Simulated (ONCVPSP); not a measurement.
# Pseudopotential generation for Re: ONCV, PBEsol

Do these settings give a usable potential? It is generated, then checked for transferability, scattering, ghosts and hardness.

Program: ONCVPSP 4.0.1.1 (patched build). Reference atom: PBEsol, scalar-relativistic, spherical and spin-unpolarised. All values are calculated.

**1. Starting point**

Typed settings, in words:

| Quantity | Value |
| --- | --- |
| element | rhenium (Re, Z = 75) |
| type | optimised norm-conserving Vanderbilt (ONCV) |
| frozen core | [Kr] 4d10 4f14 5s2 |
| valence charge | 13 |
| reference configuration | 5p6 5d5 6s2 |
| partial waves | 6s: rc 2.20 bohr, ncon 5, nbas 8, qcut 2.7 1/bohr, 2 projectors, debl 1.4 Ha; 5p: rc 1.95 bohr, ncon 4, nbas 9, qcut 7.4 1/bohr, 2 projectors, debl 1.4 Ha; 5d: rc 2.35 bohr, ncon 4, nbas 8, qcut 7.8 1/bohr, 3 projectors, debl 2.2 Ha |
| local potential | polynomial inside 1.30 bohr (lpopt 5, dvloc0 -1 Ha) |
| core correction | polynomial model core, fcfact 0.2 |

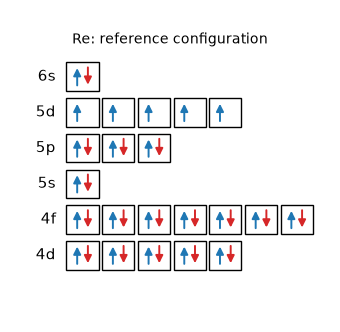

The outer shells as boxes. The arrows follow Hund's rule for the drawing; the calculation itself is spin-unpolarised.

An earlier all-electron run gives the scale for the radii.

All-electron outer shells of the reference configuration (PBEsol, scalar-relativistic, ld1.x):

```tsv
shell	level (eV)	outermost node (bohr)	outermost maximum (bohr)
5p	-47.03	0.56	1.06
4f	-42.34	–	0.41
6s	-5.98	1.24	2.57
5d	-5.40	0.62	1.43
6p	-1.29	1.48	3.61
```

**2. Generating the potential**

The input, Re.dat:

```
# ATOM AND REFERENCE CONFIGURATION
# atsym  z   nc   nv     iexc    psfile
  Re 75.00   11    3  -116133      upf
#
#   n    l    f
    1    0    2.00
    2    0    2.00
    2    1    6.00
    3    0    2.00
    3    1    6.00
    3    2   10.00
    4    0    2.00
    4    1    6.00
    4    2   10.00
    4    3   14.00
    5    0    2.00
    5    1    6.00
    5    2    5.00
    6    0    2.00
#
# PSEUDOPOTENTIAL AND OPTIMIZATION
# lmax
    2
#
#   l,   rc,      ep,       ncon, nbas, qcut
    0    2.20    0.00    5    8    2.70
    1    1.95    0.00    4    9    7.40
    2    2.35    0.00    4    8    7.80
#
# LOCAL POTENTIAL
# lloc, lpopt,  rc(5),   dvloc0
    4    5    1.30   -1.00
#
# VANDERBILT-KLEINMAN-BYLANDER PROJECTORs
# l, nproj, debl
    0    2    1.40
    1    2    1.40
    2    3    2.20
#
# MODEL CORE CHARGE
# icmod, fcfact, rcfact
    1    0.20    0.00
#
# LOG DERIVATIVE ANALYSIS
# epsh1, epsh2, depsh
   -3.00    5.00    0.02
#
# OUTPUT GRID
# rlmax, drl
    6.00    0.01
#
# TEST CONFIGURATIONS
# ncnf
    4
# nvcnf
#   n    l    f
    3
    5    1    6.00
    5    2    5.00
    6    0    1.00
#
    3
    5    1    6.00
    5    2    5.00
    6    0    0.00
#
    3
    5    1    6.00
    5    2    4.00
    6    0    0.00
#
    3
    5    1    6.00
    5    2    3.00
    6    0    0.00
#
```

Started as:

```console
$ oncvpsp.x < Re.dat > Re.out
```

The output, Re.out (without the consistency checks and plot data):

```text
ONCVPSP  (Optimized Norm-Conservinng Vanderbilt PSeudopotential)
scalar-relativistic version 4.0.1.1, modified

#   n    l    f        energy (Ha)
    1    0    2.00    -2.6327733E+03
    2    0    2.00    -4.5648140E+02
    2    1    6.00    -3.9837527E+02
    3    0    2.00    -1.0567574E+02
    3    1    6.00    -8.8545952E+01
    3    2   10.00    -6.9129494E+01
    4    0    2.00    -2.2040943E+01
    4    1    6.00    -1.6422504E+01
    4    2   10.00    -9.3772899E+00
    4    3   14.00    -1.5561637E+00
    5    0    2.00    -3.1344368E+00
    5    1    6.00    -1.7283883E+00
    5    2    5.00    -1.9840145E-01
    6    0    2.00    -2.1979029E-01

Reference configufation results
  iterations    30
  all-electron total energy (Ha)   -1.66873825D+04

Begin loop to  construct optimized pseudo wave functions
and semi-local pseudopoentials for all angular momenta

   Wellstate for l =  0  n =  7
     eigenvalue =   1.1802
     asymptotic potential =   1.6802
     half-point radius =  3.6341

Calculating optimized projector #   1

 for l=   0

    Fraction of norm inside rc  0.216477
    Optimizing pswf for qcut=   2.71 a_B^-1,  ecut=   3.67 Ha
    Residual kinetic energy error=  7.39D-03 Ha

    Energy error per electron        Cutoff
         Ha          eV             Ha
         0.01000     0.27211        2.68
         0.00100     0.02721       28.02
         0.00010     0.00272       34.13
         0.00001     0.00027       38.61

Calculating optimized projector #   2

 for l=   0

    Fraction of norm inside rc  0.242460
    Optimizing pswf for qcut=   2.71 a_B^-1,  ecut=   3.67 Ha
    Residual kinetic energy error=  4.26D-02 Ha

    Energy error per electron        Cutoff
         Ha          eV             Ha
         0.01000     0.27211        4.30
         0.00100     0.02721        6.65
         0.00010     0.00272       34.19
         0.00001     0.00027       46.78

WARNING wellstate: negative energy specified for n= 6 l=  1
WARNING scattering state with energy  0.25000000
WARNING will be used for the first projector

   Wellstate for l =  1  n =  6
     eigenvalue =   0.2500
     asymptotic potential =   0.7500
     half-point radius =  3.4142

Calculating optimized projector #   1

 for l=   1

    Fraction of norm inside rc  0.944320
    Optimizing pswf for qcut=   7.41 a_B^-1,  ecut=  27.46 Ha
    Residual kinetic energy error=  7.43D-08 Ha

    Energy error per electron        Cutoff
         Ha          eV             Ha
         0.01000     0.27211        9.65
         0.00100     0.02721       12.18
         0.00010     0.00272       14.17
         0.00001     0.00027       18.85

Calculating optimized projector #   2

 for l=   1

    Fraction of norm inside rc  0.121775
    Optimizing pswf for qcut=   7.41 a_B^-1,  ecut=  27.46 Ha
    Residual kinetic energy error=  5.77D-07 Ha

    Energy error per electron        Cutoff
         Ha          eV             Ha
         0.01000     0.27211        8.36
         0.00100     0.02721       10.93
         0.00010     0.00272       17.20
         0.00001     0.00027       22.90

   Wellstate for l =  2  n =  7
     eigenvalue =   2.0016
     asymptotic potential =   2.5016
     half-point radius =  4.0519

   Wellstate for l =  2  n =  8
     eigenvalue =   4.2016
     asymptotic potential =   4.7016
     half-point radius =  3.8177

Calculating optimized projector #   1

 for l=   2

    Fraction of norm inside rc  0.750489
    Optimizing pswf for qcut=   7.80 a_B^-1,  ecut=  30.46 Ha
    Residual kinetic energy error=  2.72D-09 Ha

    Energy error per electron        Cutoff
         Ha          eV             Ha
         0.01000     0.27211       11.95
         0.00100     0.02721       15.93
         0.00010     0.00272       19.39
         0.00001     0.00027       22.41

Calculating optimized projector #   2

 for l=   2

    Fraction of norm inside rc  0.215641
    Optimizing pswf for qcut=   7.80 a_B^-1,  ecut=  30.46 Ha
    Residual kinetic energy error=  5.85D-09 Ha

    Energy error per electron        Cutoff
         Ha          eV             Ha
         0.01000     0.27211       12.89
         0.00100     0.02721       16.82
         0.00010     0.00272       20.60
         0.00001     0.00027       23.84

Calculating optimized projector #   3

 for l=   2

    Fraction of norm inside rc  0.183776
    Optimizing pswf for qcut=   7.80 a_B^-1,  ecut=  30.46 Ha
    Residual kinetic energy error=  5.74D-07 Ha

    Energy error per electron        Cutoff
         Ha          eV             Ha
         0.01000     0.27211       15.16
         0.00100     0.02721       18.57
         0.00010     0.00272       21.32
         0.00001     0.00027       23.91

Construct Vanderbilt / Kleinmman-Bylander projectors

B matrix Hermiticity error, ll=   0
   1   2    9.9151E-05

  Orthonormal projector coefficients  1.3897E+01  4.1611E+00

B matrix Hermiticity error, ll=   1
   1   2    2.9131E-04

  Orthonormal projector coefficients  7.0126E+00  1.1317E+00

B matrix Hermiticity error, ll=   2
   1   2   -2.0077E-04
   1   3    3.1059E-04
   2   3    2.1155E-04

  Orthonormal projector coefficients  6.0503E+00  1.3905E+00  8.3459E-02

Model core correction analysis
  based on d2Exc/dn_idn_j

d2excae - all-electron derivatives

   -2.448102D-02   -1.442680D-02   -2.238036D-03
   -1.458021D-02   -1.479344D-02   -4.827177D-03
   -2.579311D-03   -5.647068D-03   -4.031073D-03

d2excps - pseudofunction derivatives with no core correction

   -3.813330D-02   -1.873112D-02   -3.019481D-03
   -1.888673D-02   -1.682748D-02   -5.594137D-03
   -3.364744D-03   -6.423599D-03   -4.111855D-03

rms 2nd derivative error    5.055477E-03

Polynomial model core charge

d2excps - pseudofunction derivatives with core correction

   -2.620149D-02   -1.474401D-02   -2.636727D-03
   -1.489735D-02   -1.494155D-02   -5.346496D-03
   -2.977951D-03   -6.166358D-03   -4.031853D-03

rms 2nd derivative error    6.700230E-04

Pseudoatom total energy  -55.396714

Diagnostic tests using Vanderbilt-Kleinman-Bylander pseudopotentials
  1 or more projectors used as specified by nproj input data

   l    rcore       rmatch      e in        delta e   norm test  slope test

   0   2.2111478   2.2782830  -0.2197903  -0.0000000   1.0000337   1.0000258
run_diag: lschvkbbe ERROR   2   1   0  60  1.18020971E+00  1.01218874E+00
   0   2.2111478   2.2782830   1.1802097  -0.1680210   0.0704245   0.0965969

   1   1.9501148   2.0093245  -1.7283883   0.0000008   1.0001652   1.0001642
   1   1.9501148   2.0093245   0.2500000   0.0000142   1.0002379   1.0002379

   2   2.3615414   2.4332429  -0.1984014   0.0000025   1.0000707   1.0000855
   2   2.3615414   2.4332429   2.0015986   0.0000338   1.0001792   1.0001792
   2   2.3615414   2.4332429   4.2015986   0.0000405   1.0003611   1.0003611

 Testing for bound ghosts
   n   l    E NL Schr. Eq   E Basis Diag.   E Cutoff

       0                       -2.642701     53.13  WARNING - GHOST(-)
   1   0       -0.219790       -0.213089     53.13

   2   1       -1.728387       -1.728387    104.44

   3   2       -0.198399       -0.197909     79.53

 Testing for highly-localized positive-energy ghosts
       l    <radius>/rc     E Basis Diag.   E Cutoff

       0        0.404566        5.756971     53.13  WARNING - GHOST(+)

Test configuration 0

   n   l     f        eae           eps        diff
   1   0  2.0000-2632.77327382
   2   0  2.0000 -456.48140006
   2   1  6.0000 -398.37526985
   3   0  2.0000 -105.67574444
   3   1  6.0000  -88.54595182
   3   2 10.0000  -69.12949373
   4   0  2.0000  -22.04094330
   4   1  6.0000  -16.42250364
   4   2 10.0000   -9.37728986
   4   3 14.0000   -1.55616369
   5   0  2.0000   -3.13443680
   5   1  6.0000   -1.72838830   -1.72838746    8.32D-07
   5   2  5.0000   -0.19840145   -0.19839899    2.46D-06
   6   0  2.0000   -0.21979029   -0.21979033   -3.80D-08

    Total energies and differences
      AE_ref= -1.66873825D+04  AE_tst= -1.66873825D+04  dif=  0.00D+00
      PS_ref= -5.53967140D+01  PS_tst= -5.53967140D+01  dif= -1.07D-13
      PSP excitation error=  1.07D-13

Test configuration 1

   n   l     f        eae           eps        diff
   1   0  2.0000-2633.06096164
   2   0  2.0000 -456.76697682
   2   1  6.0000 -398.66090924
   3   0  2.0000 -105.96163718
   3   1  6.0000  -88.83184712
   3   2 10.0000  -69.41522810
   4   0  2.0000  -22.32698206
   4   1  6.0000  -16.70850695
   4   2 10.0000   -9.66318021
   4   3 14.0000   -1.84202945
   5   0  2.0000   -3.42070471
   5   1  6.0000   -2.01558219   -2.01323961    2.34D-03
   5   2  5.0000   -0.47732591   -0.47688579    4.40D-04
   6   0  1.0000   -0.46779349   -0.46824224   -4.49D-04

    Total energies and differences
      AE_ref= -1.66873825D+04  AE_tst= -1.66870410D+04  dif=  3.42D-01
      PS_ref= -5.53967140D+01  PS_tst= -5.50548800D+01  dif=  3.42D-01
      PSP excitation error= -3.21D-04

Test configuration 2

   n   l     f        eae           eps        diff
   1   0  2.0000-2633.38886890
   2   0  2.0000 -457.09201670
   2   1  6.0000 -398.98604385
   3   0  2.0000 -106.28677666
   3   1  6.0000  -89.15699144
   3   2 10.0000  -69.74020279
   4   0  2.0000  -22.65221654
   4   1  6.0000  -17.03369353
   4   2 10.0000   -9.98821076
   4   3 14.0000   -2.16689265
   5   0  2.0000   -3.74530293
   5   1  6.0000   -2.34027928   -2.33479568    5.48D-03
   5   2  5.0000   -0.78814568   -0.78713768    1.01D-03

    Total energies and differences
      AE_ref= -1.66873825D+04  AE_tst= -1.66864403D+04  dif=  9.42D-01
      PS_ref= -5.53967140D+01  PS_tst= -5.44532132D+01  dif=  9.44D-01
      PSP excitation error= -1.34D-03

Test configuration 3

   n   l     f        eae           eps        diff
   1   0  2.0000-2633.88196057
   2   0  2.0000 -457.58693266
   2   1  6.0000 -399.48097389
   3   0  2.0000 -106.77896430
   3   1  6.0000  -89.64918747
   3   2 10.0000  -70.23290209
   4   0  2.0000  -23.14361721
   4   1  6.0000  -17.52513951
   4   2 10.0000  -10.47974135
   4   3 14.0000   -2.65739044
   5   0  2.0000   -4.22898858
   5   1  6.0000   -2.81395529   -2.81022808    3.73D-03
   5   2  4.0000   -1.21597007   -1.21536405    6.06D-04

    Total energies and differences
      AE_ref= -1.66873825D+04  AE_tst= -1.66854423D+04  dif=  1.94D+00
      PS_ref= -5.53967140D+01  PS_tst= -5.34559108D+01  dif=  1.94D+00
      PSP excitation error= -6.05D-04

Test configuration 4

   n   l     f        eae           eps        diff
   1   0  2.0000-2634.43236683
   2   0  2.0000 -458.13954574
   2   1  6.0000 -400.03366734
   3   0  2.0000 -107.32691695
   3   1  6.0000  -90.19715746
   3   2 10.0000  -70.78167731
   4   0  2.0000  -23.68989427
   4   1  6.0000  -18.07142234
   4   2 10.0000  -11.02604800
   4   3 14.0000   -3.20189383
   5   0  2.0000   -4.76192067
   5   1  6.0000   -3.33334108   -3.33350530   -1.64D-04
   5   2  3.0000   -1.68565910   -1.68674233   -1.08D-03

    Total energies and differences
      AE_ref= -1.66873825D+04  AE_tst= -1.66839949D+04  dif=  3.39D+00
      PS_ref= -5.53967140D+01  PS_tst= -5.20081367D+01  dif=  3.39D+00
      PSP excitation error= -1.04D-03
```

Run time: 7.3 s. Hardware: 1 thread of Neoverse-N1, shared host.

The projector energies used in the p channel were -1.728, 0.250 Ha; the program set a typed value aside.

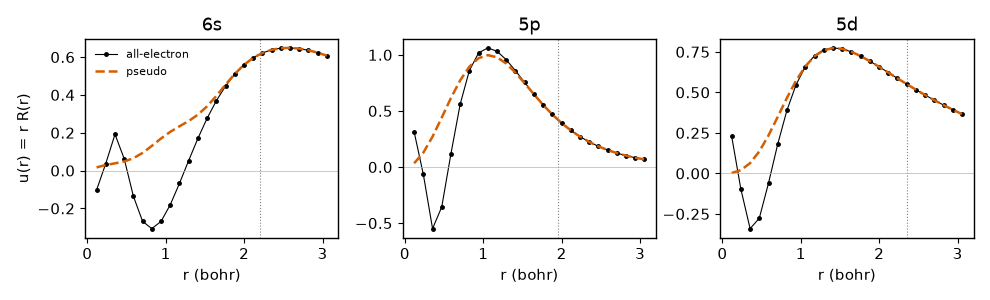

Bound waves of the atom and their pseudo partners (6s, 5p, 5d), with the matching radii dotted. The curves join 26 sampled radii, too few to resolve the innermost nodes.

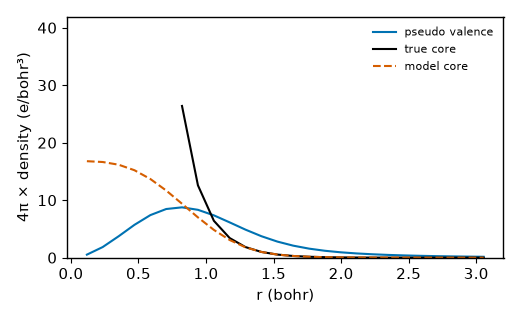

Valence density, true core and model core. The true core is left out near the nucleus, where the program caps it.

**3. The configuration tests of the same run**

The tests as a table, with energies relative to 5p6 5d5 6s2.

```tsv
valence configuration	charge	ΔE all-electron (eV)	error AE − PS (meV)
5p6 5d5 6s1	+1	9.293	-8.7
5p6 5d5 6s0	+2	25.638	-36
5p6 5d4 6s0	+3	52.795	-16
5p6 5d3 6s0	+4	92.180	-28
```

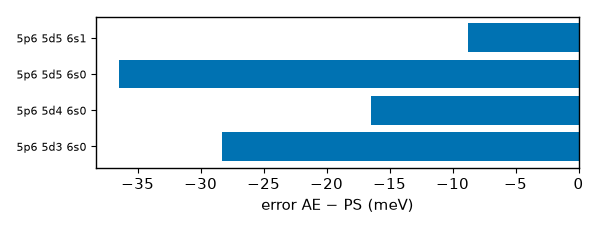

Error of the potential in each test configuration.

**4. Scattering by logarithmic derivatives**

Taken from the files of the generation run. The phase is arctan(r·R′/R) of the radial function R, unwrapped, with energies in Ha. A pole is an energy at which the radial function vanishes at the test radius. The pseudo phase is shifted by a multiple of π to meet the all-electron one at the reference energy. Levels narrower than the energy grid can be missing from the poles. The last column is the largest difference on the grid between −0.5 and +0.5 Ha.

| channel | radius (bohr) | reference (Ha) | poles AE | poles PS | window around the reference with phases within 0.05 rad (Ha) | largest difference near zero (rad) |
| --- | --- | --- | --- | --- | --- | --- |
| s | 2.24 | -0.22 | 2.11 | -2.61, 2.12 | -2.4 to 4.4 | 0.000 |
| p | 1.97 | -1.73 | -1.42 | -1.42, 4.88 | the whole range | 0.000 |
| d | 2.39 | -0.20 | 0.21, 4.23 | 0.21, 4.23 | the whole range | 0.000 |

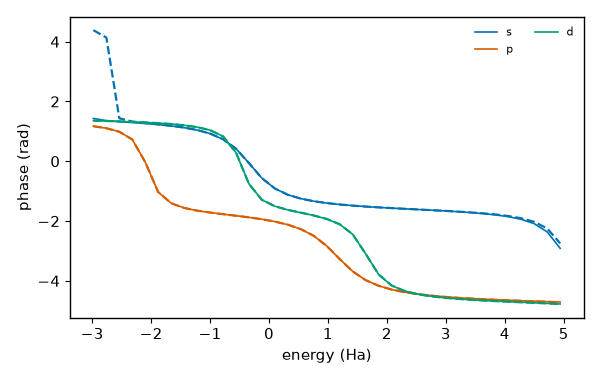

All-electron (solid) and pseudo (dashed) phases against energy.

**5. Plane-wave cutoff and ghosts**

Read off the output, the cutoffs (Ha) at which the residual kinetic energy of the hardest occupied pseudo-wave falls to 1 and 0.1 mHa per electron: 28 Ha and 34 Ha.

The program's own ghost test: GHOST(-) flagged for s at -71.9 eV; GHOST(+) flagged for s at 156.7 eV.

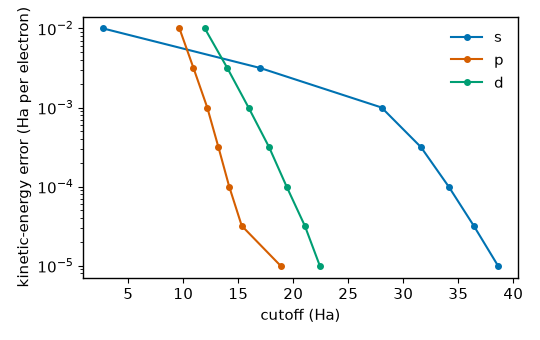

Convergence profile of the first projector's wave in each channel.

**6. What came out**

```
                                                quantity                     value
  cutoffs for 1 and 0.1 mHa per electron, occupied waves           28 Ha and 34 Ha
                                            bound ghosts            s at -71.91 eV
                                          GHOST(+) flags               s at 157 eV
                            largest test error (AE − PS)  -36 meV, for 5p6 5d5 6s0
largest phase difference near zero energy, channels read                 0.000 rad
 rms error of d²Exc/dn², without and with the model core         5.06 and 0.67 mHa
                 projector energies reset by the program       p: -1.728, 0.250 Ha
```

In words: A bound ghost (s) makes it unfit for use: electrons can fall into a state that the atom doesn't have. The worst unpolarised test, 5p6 5d5 6s0, is off by 36 meV on 25.6 eV; by total energies transferability rates as fair. It counts as of middling hardness, with 28 Ha needed at the looser tolerance. At the looser tolerance the 6s wave is the slowest; 5d needs 16 Ha. Near zero energy the phases of the channels with partial waves agree within 0.001 rad. The pseudo curves have a pole with no partner nearby in the atom's: s at -2.61 Ha. The program also flags highly localised states, GHOST(+) (s). Note that the frozen 4f shell (-42 eV) lies hardly deeper, if at all, than the valence 5p shell (-47 eV). All of this concerns the isolated atom, not yet a solid.
